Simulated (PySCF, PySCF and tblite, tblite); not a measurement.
# C8H4N2: telling isomers apart by computed NMR, part 2 of 4

PySCF and tblite. Atoms count from 0. The steps go on from the part before.

## 10. GFN2-xTB relaxation, isomer C, conformer 1

The job: settings as JSON, then the geometry in Å.

```
{"job": {"xc": "GFN2-xTB", "basis": "xTB", "kind": "relax"}, "charge": 0, "multiplicity": 1}
C     -1.881300    -1.153400    -0.295700
C     -0.739200    -0.497400    -0.126600
C      0.564900    -1.152500     0.054100
C      1.461200    -0.160200     0.192500
C      2.851300    -0.346100     0.400900
N      3.987800    -0.486800     0.548800
C      0.799400     1.129800     0.133000
C     -0.512800     0.942000    -0.049500
C     -1.494900     1.945200    -0.168200
N     -2.305400     2.781100    -0.259200
H     -2.836100    -0.626800    -0.417900
H     -1.936500    -2.238700    -0.323900
H      0.729700    -2.211900     0.061900
H      1.311200     2.075100     0.227500
```

Standard output:

```text
step      E/eV     max force
  0    -676.67304    2.487
  1    -676.57505    7.296
  2    -676.74002    1.026
  3    -676.75093    0.688
  4    -676.75838    0.458
  5    -676.75747    0.819
  6    -676.76290    0.192
  7    -676.76481    0.126
  8    -676.76610    0.116
  9    -676.76645    0.071
 10    -676.76683    0.072
 11    -676.76732    0.135
 12    -676.76785    0.116
 13    -676.76828    0.084
 14    -676.76881    0.100
 15    -676.76950    0.135
 16    -676.77033    0.163
 17    -676.77111    0.111
 18    -676.77175    0.066
 19    -676.77225    0.096
 20    -676.77262    0.079
 21    -676.77284    0.034
 22    -676.77284    0.034
 23    -676.77288    0.094
 24    -676.77297    0.028
 25    -676.77301    0.017
 26    -676.77303    0.013
 27    -676.77303    0.059
 28    -676.77305    0.017
 29    -676.77306    0.010
 30    -676.77307    0.006
 31    -676.77308    0.010
 32    -676.77308    0.008
 33    -676.77309    0.006
 34    -676.77309    0.007
 35    -676.77310    0.006
 36    -676.77310    0.005
 37    -676.77311    0.005
 38    -676.77311    0.008
 39    -676.77311    0.007
 40    -676.77311    0.004
 41    -676.77312    0.004
 42    -676.77312    0.005
 43    -676.77312    0.007
 44    -676.77312    0.005
 45    -676.77312    0.003
```

The energy fell by 0.100 eV, and the atoms moved 0.05 Å (root mean square).

## 11. Shieldings, isomer C, conformer 1: WP04/pcSseg-1 in methanol

The job: settings as JSON, then the geometry in Å.

```
{"job": {"xc": "WP04", "basis": "pcSseg-1", "solvent": "methanol", "kind": "nmr", "pop": false}, "charge": 0, "multiplicity": 1}
C     -1.919472    -1.123692    -0.297886
C     -0.739768    -0.521608    -0.117796
C      0.559879    -1.146623     0.052379
C      1.489201    -0.165479     0.205322
C      2.870938    -0.331120     0.396690
N      4.000078    -0.456440     0.552898
C      0.832999     1.133270     0.140889
C     -0.493677     0.931287    -0.051288
C     -1.500656     1.896091    -0.171527
N     -2.343600     2.668413    -0.272458
H     -2.827903    -0.555191    -0.413577
H     -2.001211    -2.197525    -0.333241
H      0.729709    -2.206513     0.053745
H      1.342805     2.074658     0.233684
```

Standard output:

```text
coarse grid: 13296 points
cycle   1  E = -426.1250625736  dE =  1.692e+00  |g| = 7.797e-01  |ddm| = 4.353e+00
cycle   2  E = -425.7138135727  dE =  4.112e-01  |g| = 1.544e+00  |ddm| = 2.321e+00
cycle   3  E = -426.2369480480  dE = -5.231e-01  |g| = 2.999e-01  |ddm| = 1.669e+00
cycle   4  E = -426.2590930005  dE = -2.214e-02  |g| = 6.181e-02  |ddm| = 2.893e-01
cycle   5  E = -426.2596317244  dE = -5.387e-04  |g| = 4.225e-02  |ddm| = 8.531e-02
cycle   6  E = -426.2600845963  dE = -4.529e-04  |g| = 9.649e-03  |ddm| = 3.600e-02
cycle   7  E = -426.2601072294  dE = -2.263e-05  |g| = 3.060e-03  |ddm| = 9.570e-03
cycle   8  E = -426.2601088511  dE = -1.622e-06  |g| = 1.467e-03  |ddm| = 3.068e-03
final grid: 133136 points
cycle   9  E = -426.3488024304  dE = -5.438e-05  |g| = 7.065e-03  |ddm| = 6.004e-02
cycle  10  E = -426.3487874028  dE =  1.503e-05  |g| = 1.088e-02  |ddm| = 1.548e-02
cycle  11  E = -426.3488122305  dE = -2.483e-05  |g| = 3.874e-03  |ddm| = 1.028e-02
cycle  12  E = -426.3488154361  dE = -3.206e-06  |g| = 4.958e-04  |ddm| = 3.101e-03
cycle  13  E = -426.3488154934  dE = -5.731e-08  |g| = 1.992e-04  |ddm| = 6.064e-04
cycle  14  E = -426.3488155016  dE = -8.228e-09  |g| = 1.072e-04  |ddm| = 2.437e-04
cycle  15  E = -426.3488155045  dE = -2.882e-09  |g| = 2.496e-05  |ddm| = 1.036e-04
cycle  16  E = -426.3488155046  dE = -1.065e-10  |g| = 1.388e-05  |ddm| = 2.640e-05
converged SCF energy = -426.3488155046

GIAO shielding tensors (ppm)
atom      isotropic    diamagn.    paramagn.     s11        s22        s33       span
  0 C       22.976     252.682    -229.706    -75.652    -12.918    157.498    233.150
  1 C       20.597     256.252    -235.655    -77.470     15.803    123.459    200.929
  2 C       21.907     247.150    -225.243    -85.238     14.434    136.525    221.764
  3 C       56.977     257.262    -200.285    -26.483     65.527    131.886    158.369
  4 C       55.096     259.470    -204.375    -65.208    -56.657    287.151    352.359
  5 N      -40.554     342.251    -382.805   -191.969   -158.155    228.463    420.432
  6 C       18.549     244.754    -226.205    -85.614     11.821    129.440    215.054
  7 C       65.522     254.371    -188.849    -18.813     82.143    133.237    152.050
  8 C       55.593     261.440    -205.847    -62.762    -55.919    285.459    348.221
  9 N      -40.101     343.588    -383.689   -203.709   -142.924    226.330    430.038
 10 H       24.682      29.213      -4.532     21.749     23.376     28.920      7.171
 11 H       24.712      28.257      -3.544     22.275     23.674     28.187      5.912
 12 H       24.456      31.691      -7.235     22.934     22.978     27.456      4.522
 13 H       24.438      30.574      -6.137     22.577     22.861     27.876      5.299
```

It took 27 s on 1 thread of Arm Neoverse V2, shared host.

In short: HOMO -8.55 eV, LUMO -5.20 eV; dipole 5.44 D.

## 12. Single-point energy, isomer C, conformer 1: B3LYP/def2-SVP in methanol

Changed since step 11:

```diff
@@ -1,2 +1,2 @@
-{"job": {"xc": "WP04", "basis": "pcSseg-1", "solvent": "methanol", "kind": "nmr", "pop": false}, "charge": 0, "multiplicity": 1}
+{"job": {"xc": "B3LYP", "basis": "def2-SVP", "solvent": "methanol", "kind": "sp"}, "charge": 0, "multiplicity": 1}
 C     -1.919472    -1.123692    -0.297886
```

Standard output:

```text
coarse grid: 13296 points
cycle   1  E = -416.2413550158  dE =  1.735e+00  |g| = 5.283e-01  |ddm| = 5.411e+00
cycle   2  E = -416.0339570777  dE =  2.074e-01  |g| = 1.097e+00  |ddm| = 1.486e+00
cycle   3  E = -416.3057790899  dE = -2.718e-01  |g| = 1.045e-01  |ddm| = 9.090e-01
cycle   4  E = -416.3084084098  dE = -2.629e-03  |g| = 4.246e-02  |ddm| = 1.717e-01
cycle   5  E = -416.3087795699  dE = -3.712e-04  |g| = 2.193e-02  |ddm| = 7.491e-02
cycle   6  E = -416.3089042888  dE = -1.247e-04  |g| = 3.937e-03  |ddm| = 2.481e-02
cycle   7  E = -416.3089079471  dE = -3.658e-06  |g| = 1.435e-03  |ddm| = 5.323e-03
final grid: 133136 points
cycle   8  E = -416.3865471121  dE = -3.412e-05  |g| = 5.132e-03  |ddm| = 6.221e-02
cycle   9  E = -416.3865337860  dE =  1.333e-05  |g| = 9.224e-03  |ddm| = 1.492e-02
cycle  10  E = -416.3865534172  dE = -1.963e-05  |g| = 1.867e-03  |ddm| = 9.209e-03
cycle  11  E = -416.3865542056  dE = -7.884e-07  |g| = 2.698e-04  |ddm| = 1.830e-03
cycle  12  E = -416.3865542216  dE = -1.598e-08  |g| = 1.053e-04  |ddm| = 4.708e-04
cycle  13  E = -416.3865542240  dE = -2.411e-09  |g| = 4.395e-05  |ddm| = 1.511e-04
cycle  14  E = -416.3865542245  dE = -5.090e-10  |g| = 5.182e-06  |ddm| = 5.266e-05
converged SCF energy = -416.3865542245
```

Wall time 11 s (1 thread of Arm Neoverse V2, shared host).

Key values: HOMO -7.01 eV, LUMO -3.16 eV; dipole 5.07 D.

## 13. The ensemble, isomer C: properties at WP04/pcSseg-1 in methanol

The job: settings as JSON, then the geometry in Å.

```
{"job": {"study": "conf", "smiles": "C=C1C=C(C#N)C=C1C#N", "search": {"seed": 5972, "n_embed": 45, "ff_keep": 10, "window": 2.5, "nmax": 3, "temps": [250, 298.15, 350], "t_ref": 298.15, "order": 0.001}, "level": {"nmr": {"xc": "WP04", "basis": "pcSseg-1", "solvent": "methanol"}, "sp": {"xc": "B3LYP", "basis": "def2-SVP", "solvent": "methanol"}}, "kind": "conf"}, "charge": 0, "multiplicity": 1}
C     -1.919472    -1.123692    -0.297886
C     -0.739768    -0.521608    -0.117796
C      0.559879    -1.146623     0.052379
C      1.489201    -0.165479     0.205322
C      2.870938    -0.331120     0.396690
N      4.000078    -0.456440     0.552898
C      0.832999     1.133270     0.140889
C     -0.493677     0.931287    -0.051288
C     -1.500656     1.896091    -0.171527
N     -2.343600     2.668413    -0.272458
H     -2.827903    -0.555191    -0.413577
H     -2.001211    -2.197525    -0.333241
H      0.729709    -2.206513     0.053745
H      1.342805     2.074658     0.233684
```

Standard output:

```text
conformer  sym    E(xTB)   E(DFT)   G(298.15 K)  weight  dipole/D
    1     Cs      0.000    0.000    0.000   1.0000    5.072

mean shielding (ppm) by class
class atoms           250 K   298.15 K      350 K
  0 C  0             22.976     22.976     22.976
  1 C  1             20.597     20.597     20.597
  2 C  2             21.907     21.907     21.907
  3 C  3             56.977     56.977     56.977
  4 C  4             55.096     55.096     55.096
  5 N  5            -40.554    -40.554    -40.554
  6 C  6             18.549     18.549     18.549
  7 C  7             65.522     65.522     65.522
  8 C  8             55.593     55.593     55.593
  9 N  9            -40.101    -40.101    -40.101
 10 H  10            24.682     24.682     24.682
 11 H  11            24.712     24.712     24.712
 12 H  12            24.456     24.456     24.456
 13 H  13            24.438     24.438     24.438
```

The search (ETKDG and KDG, MMFF94s, GFN2-xTB) embedded 45 structures, kept 1 distinct ones after the force field and 1 after xTB; 1 was carried on (window 2.5 kcal/mol at the search's own energies). Energies: B3LYP/def2-SVP in methanol with D3(BJ).

Conformer by conformer (298 K):

| no. | group | mirror pair | ΔE xTB | ΔE DFT | ΔG | weight (%) | μ (D) | A, B, C (GHz) |
| --- | --- | --- | --- | --- | --- | --- | --- | --- |
| 1 | Cs | no | 0.00 | 0.00 | 0.00 | 100.0 | 5.07 | 3.12, 0.87, 0.68 |

Energies in kcal/mol. ΔG holds xTB vibrations and rotation, symmetry numbers and mirror pairs.

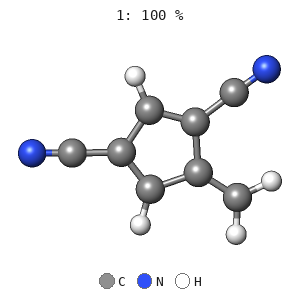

The one conformer.

Shifts against references run at the same level (1H TMS 31.98, 13C TMS 175.9 ppm of shielding), by class of atoms, at 298 K:

| atoms | environment | average |
| --- | --- | --- |
| C6 | alkene CH | 157.4 |
| C1 | fully substituted alkene carbon | 155.3 |
| C2 | alkene CH | 154.0 |
| C0 | terminal =CH2 carbon | 153.0 |
| C4 | nitrile carbon | 120.8 |
| C8 | nitrile carbon | 120.3 |
| C3 | fully substituted alkene carbon | 119.0 |
| C7 | fully substituted alkene carbon | 110.4 |
| H13 | hydrogen on an alkene CH | 7.54 |
| H12 | hydrogen on an alkene CH | 7.52 |
| H10 | hydrogen on a terminal =CH2 carbon | 7.30 |
| H11 | hydrogen on a terminal =CH2 carbon | 7.27 |
| N5 | nitrile nitrogen | -40.6 (σ) |
| N9 | nitrile nitrogen | -40.1 (σ) |

Effective distances for nuclear Overhauser effects, ⟨r⁻⁶⟩^(−1/6) over all pairs of two classes (Å): H10···H11 1.84; H11···H12 2.76; H10···H12 3.95.

## 14. GFN2-xTB relaxation, isomer D, conformer 1

The job: settings as JSON, then the geometry in Å.

```
{"job": {"xc": "GFN2-xTB", "basis": "xTB", "kind": "relax"}, "charge": 0, "multiplicity": 1}
C     -2.177900     0.609400    -0.157700
C     -0.993200     0.031500    -0.067800
C     -0.771400    -1.411100     0.036100
C      0.545100    -1.596000     0.108600
C      1.227200    -0.317700     0.091200
C      2.628700    -0.172900     0.151200
N      3.788100    -0.066400     0.208400
C      0.326400     0.674300    -0.016700
C      0.576200     2.055600    -0.082700
N      0.764800     3.199500    -0.131500
H     -3.105200     0.026300    -0.177000
H     -2.303100     1.687800    -0.221000
H     -1.556100    -2.161700     0.041800
H      1.049700    -2.559000     0.194900
```

Standard output:

```text
step      E/eV     max force
  0    -676.65328    2.269
  1    -676.54622    6.524
  2    -676.72177    1.453
  3    -676.73621    0.774
  4    -676.74863    0.749
  5    -676.74665    0.792
  6    -676.75431    0.154
  7    -676.75645    0.192
  8    -676.75848    0.165
  9    -676.75898    0.080
 10    -676.75943    0.072
 11    -676.76005    0.134
 12    -676.76048    0.108
 13    -676.76078    0.069
 14    -676.76106    0.072
 15    -676.76147    0.116
 16    -676.76204    0.137
 17    -676.76255    0.091
 18    -676.76300    0.049
 19    -676.76340    0.071
 20    -676.76372    0.072
 21    -676.76391    0.046
 22    -676.76403    0.027
 23    -676.76403    0.027
 24    -676.76408    0.026
 25    -676.76414    0.099
 26    -676.76422    0.026
 27    -676.76424    0.028
 28    -676.76430    0.030
 29    -676.76434    0.106
 30    -676.76442    0.020
 31    -676.76445    0.023
 32    -676.76449    0.020
 33    -676.76451    0.020
 34    -676.76454    0.012
 35    -676.76455    0.011
 36    -676.76456    0.007
 37    -676.76456    0.008
 38    -676.76457    0.008
 39    -676.76458    0.009
 40    -676.76459    0.007
 41    -676.76459    0.008
 42    -676.76460    0.008
 43    -676.76461    0.008
 44    -676.76462    0.008
 45    -676.76462    0.007
 46    -676.76463    0.006
 47    -676.76464    0.007
 48    -676.76464    0.006
 49    -676.76464    0.003
```

Relaxing gained 0.111 eV and moved the atoms by 0.05 Å on average (rms).

## 15. Shieldings, isomer D, conformer 1: WP04/pcSseg-1 in methanol

The job: settings as JSON, then the geometry in Å.

```
{"job": {"xc": "WP04", "basis": "pcSseg-1", "solvent": "methanol", "kind": "nmr", "pop": false}, "charge": 0, "multiplicity": 1}
C     -2.184278     0.646586    -0.157770
C     -1.008472     0.018970    -0.057977
C     -0.758038    -1.414195     0.034755
C      0.568469    -1.623826     0.119191
C      1.252603    -0.338161     0.085905
C      2.644230    -0.182132     0.153639
N      3.785421    -0.078963     0.210226
C      0.314885     0.657060    -0.019914
C      0.525899     2.036221    -0.083865
N      0.665094     3.174781    -0.138293
H     -3.111542     0.098258    -0.179149
H     -2.244026     1.721059    -0.220450
H     -1.535900    -2.153650     0.032484
H      1.084977    -2.562484     0.199053
```

Standard output:

```text
coarse grid: 13296 points
cycle   1  E = -426.1131153831  dE =  1.706e+00  |g| = 8.006e-01  |ddm| = 4.311e+00
cycle   2  E = -425.6068337725  dE =  5.063e-01  |g| = 1.680e+00  |ddm| = 2.386e+00
cycle   3  E = -426.2316464152  dE = -6.248e-01  |g| = 3.069e-01  |ddm| = 1.749e+00
cycle   4  E = -426.2550299020  dE = -2.338e-02  |g| = 6.798e-02  |ddm| = 3.042e-01
cycle   5  E = -426.2558119135  dE = -7.820e-04  |g| = 4.064e-02  |ddm| = 8.904e-02
cycle   6  E = -426.2562144690  dE = -4.026e-04  |g| = 1.030e-02  |ddm| = 3.479e-02
cycle   7  E = -426.2562434013  dE = -2.893e-05  |g| = 2.411e-03  |ddm| = 1.054e-02
cycle   8  E = -426.2562444342  dE = -1.033e-06  |g| = 1.331e-03  |ddm| = 2.654e-03
final grid: 133136 points
cycle   9  E = -426.3453094263  dE = -5.494e-05  |g| = 6.937e-03  |ddm| = 7.359e-02
cycle  10  E = -426.3452986603  dE =  1.077e-05  |g| = 9.695e-03  |ddm| = 1.472e-02
cycle  11  E = -426.3453198482  dE = -2.119e-05  |g| = 3.371e-03  |ddm| = 9.395e-03
cycle  12  E = -426.3453222973  dE = -2.449e-06  |g| = 5.732e-04  |ddm| = 2.735e-03
cycle  13  E = -426.3453223718  dE = -7.446e-08  |g| = 1.851e-04  |ddm| = 6.695e-04
cycle  14  E = -426.3453223779  dE = -6.114e-09  |g| = 1.092e-04  |ddm| = 2.518e-04
cycle  15  E = -426.3453223806  dE = -2.749e-09  |g| = 3.311e-05  |ddm| = 1.091e-04
cycle  16  E = -426.3453223808  dE = -1.986e-10  |g| = 1.343e-05  |ddm| = 3.027e-05
converged SCF energy = -426.3453223808

GIAO shielding tensors (ppm)
atom      isotropic    diamagn.    paramagn.     s11        s22        s33       span
  0 C       22.997     252.398    -229.401    -75.044    -13.342    157.377    232.421
  1 C       19.128     256.604    -237.476    -78.147     13.084    122.447    200.594
  2 C       36.285     249.730    -213.445    -61.508     31.293    139.070    200.578
  3 C       34.881     247.449    -212.568    -56.398     29.368    131.674    188.072
  4 C       42.678     252.797    -210.120    -52.219     51.618    128.634    180.853
  5 C       55.943     260.788    -204.844    -63.663    -55.967    287.461    351.124
  6 N      -55.056     342.220    -397.276   -196.711   -175.772    207.315    404.026
  7 C       55.124     252.248    -197.123    -36.557     71.046    130.885    167.442
  8 C       56.502     262.717    -206.215    -60.581    -54.530    284.618    345.199
  9 N      -52.434     343.861    -396.295   -211.600   -152.123    206.422    418.022
 10 H       24.706      27.642      -2.936     22.499     23.606     28.013      5.514
 11 H       24.680      29.804      -5.124     21.567     23.330     29.144      7.576
 12 H       24.987      30.986      -6.000     23.244     25.046     26.670      3.426
 13 H       25.070      29.976      -4.906     23.178     24.950     27.081      3.904
```

Wall time 28 s (1 thread of Arm Neoverse V2, shared host).

In short: HOMO -8.53 eV, LUMO -5.39 eV; dipole 9.51 D.

## 16. Single-point energy, isomer D, conformer 1: B3LYP/def2-SVP in methanol

Changed since step 15:

```diff
@@ -1,2 +1,2 @@
-{"job": {"xc": "WP04", "basis": "pcSseg-1", "solvent": "methanol", "kind": "nmr", "pop": false}, "charge": 0, "multiplicity": 1}
+{"job": {"xc": "B3LYP", "basis": "def2-SVP", "solvent": "methanol", "kind": "sp"}, "charge": 0, "multiplicity": 1}
 C     -2.184278     0.646586    -0.157770
```

Standard output:

```text
coarse grid: 13296 points
cycle   1  E = -416.2316390090  dE =  1.746e+00  |g| = 5.519e-01  |ddm| = 5.750e+00
cycle   2  E = -415.9690391381  dE =  2.626e-01  |g| = 1.208e+00  |ddm| = 1.819e+00
cycle   3  E = -416.3023450464  dE = -3.333e-01  |g| = 1.109e-01  |ddm| = 1.090e+00
cycle   4  E = -416.3052766329  dE = -2.932e-03  |g| = 4.640e-02  |ddm| = 1.838e-01
cycle   5  E = -416.3057497759  dE = -4.731e-04  |g| = 2.044e-02  |ddm| = 7.693e-02
cycle   6  E = -416.3058549085  dE = -1.051e-04  |g| = 4.598e-03  |ddm| = 2.445e-02
cycle   7  E = -416.3058606805  dE = -5.772e-06  |g| = 1.089e-03  |ddm| = 6.434e-03
final grid: 133136 points
cycle   8  E = -416.3837398398  dE = -3.481e-05  |g| = 4.618e-03  |ddm| = 5.524e-02
cycle   9  E = -416.3837337455  dE =  6.094e-06  |g| = 6.851e-03  |ddm| = 1.323e-02
cycle  10  E = -416.3837451306  dE = -1.139e-05  |g| = 1.911e-03  |ddm| = 8.202e-03
cycle  11  E = -416.3837459386  dE = -8.080e-07  |g| = 2.869e-04  |ddm| = 1.800e-03
cycle  12  E = -416.3837459566  dE = -1.798e-08  |g| = 1.129e-04  |ddm| = 4.745e-04
cycle  13  E = -416.3837459590  dE = -2.423e-09  |g| = 6.481e-05  |ddm| = 1.748e-04
cycle  14  E = -416.3837459599  dE = -9.439e-10  |g| = 1.883e-05  |ddm| = 7.723e-05
converged SCF energy = -416.3837459599
```

Wall time 11 s (1 thread of Arm Neoverse V2, shared host).

Key values: HOMO -7.00 eV, LUMO -3.34 eV; dipole 8.82 D.

## 17. Averages, isomer D: properties at WP04/pcSseg-1 in methanol

The job: settings as JSON, then the geometry in Å.

```
{"job": {"study": "conf", "smiles": "C=C1C=CC(C#N)=C1C#N", "search": {"seed": 5972, "n_embed": 45, "ff_keep": 10, "window": 2.5, "nmax": 3, "temps": [250, 298.15, 350], "t_ref": 298.15, "order": 0.001}, "level": {"nmr": {"xc": "WP04", "basis": "pcSseg-1", "solvent": "methanol"}, "sp": {"xc": "B3LYP", "basis": "def2-SVP", "solvent": "methanol"}}, "kind": "conf"}, "charge": 0, "multiplicity": 1}
C     -2.184278     0.646586    -0.157770
C     -1.008472     0.018970    -0.057977
C     -0.758038    -1.414195     0.034755
C      0.568469    -1.623826     0.119191
C      1.252603    -0.338161     0.085905
C      2.644230    -0.182132     0.153639
N      3.785421    -0.078963     0.210226
C      0.314885     0.657060    -0.019914
C      0.525899     2.036221    -0.083865
N      0.665094     3.174781    -0.138293
H     -3.111542     0.098258    -0.179149
H     -2.244026     1.721059    -0.220450
H     -1.535900    -2.153650     0.032484
H      1.084977    -2.562484     0.199053
```

Standard output:

```text
conformer  sym    E(xTB)   E(DFT)   G(298.15 K)  weight  dipole/D
    1     Cs      0.000    0.000    0.000   1.0000    8.820

mean shielding (ppm) by class
class atoms           250 K   298.15 K      350 K
  0 C  0             22.997     22.997     22.997
  1 C  1             19.128     19.128     19.128
  2 C  2             36.285     36.285     36.285
  3 C  3             34.881     34.881     34.881
  4 C  4             42.678     42.678     42.678
  5 C  5             55.944     55.944     55.944
  6 N  6            -55.056    -55.056    -55.056
  7 C  7             55.124     55.124     55.124
  8 C  8             56.502     56.502     56.502
  9 N  9            -52.434    -52.434    -52.434
 10 H  10            24.706     24.706     24.706
 11 H  11             24.68      24.68      24.68
 12 H  12            24.987     24.987     24.987
 13 H  13             25.07      25.07      25.07
```

The search (ETKDG and KDG, MMFF94s, GFN2-xTB) embedded 45 structures, kept 1 distinct ones after the force field and 1 after xTB; 1 was carried on (window 2.5 kcal/mol at the search's own energies). Energies: B3LYP/def2-SVP in methanol with D3(BJ).

The conformers at 298 K:

| no. | group | mirror pair | ΔE xTB | ΔE DFT | ΔG | weight (%) | μ (D) | A, B, C (GHz) |
| --- | --- | --- | --- | --- | --- | --- | --- | --- |
| 1 | Cs | no | 0.00 | 0.00 | 0.00 | 100.0 | 8.82 | 1.94, 1.35, 0.80 |

Energies in kcal/mol. ΔG holds xTB vibrations and rotation, symmetry numbers and mirror pairs.

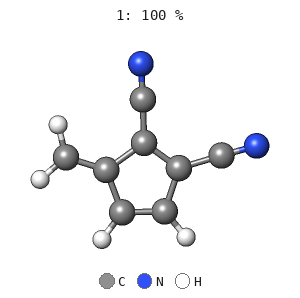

The one conformer.

Shifts against references run at the same level (1H TMS 31.98, 13C TMS 175.9 ppm of shielding), by class of atoms, at 298 K:

| atoms | environment | average |
| --- | --- | --- |
| C1 | fully substituted alkene carbon | 156.8 |
| C0 | terminal =CH2 carbon | 152.9 |
| C3 | alkene CH | 141.0 |
| C2 | alkene CH | 139.6 |
| C4 | fully substituted alkene carbon | 133.3 |
| C7 | fully substituted alkene carbon | 120.8 |
| C5 | nitrile carbon | 120.0 |
| C8 | nitrile carbon | 119.4 |
| H11 | hydrogen on a terminal =CH2 carbon | 7.30 |
| H10 | hydrogen on a terminal =CH2 carbon | 7.27 |
| H12 | hydrogen on an alkene CH | 6.99 |
| H13 | hydrogen on an alkene CH | 6.91 |
| N6 | nitrile nitrogen | -55.1 (σ) |
| N9 | nitrile nitrogen | -52.4 (σ) |

Effective distances for nuclear Overhauser effects, ⟨r⁻⁶⟩^(−1/6) over all pairs of two classes (Å): H10···H11 1.84; H12···H13 2.66; H10···H12 2.76; H11···H12 3.95.

(Continued in part 3 of 4.)
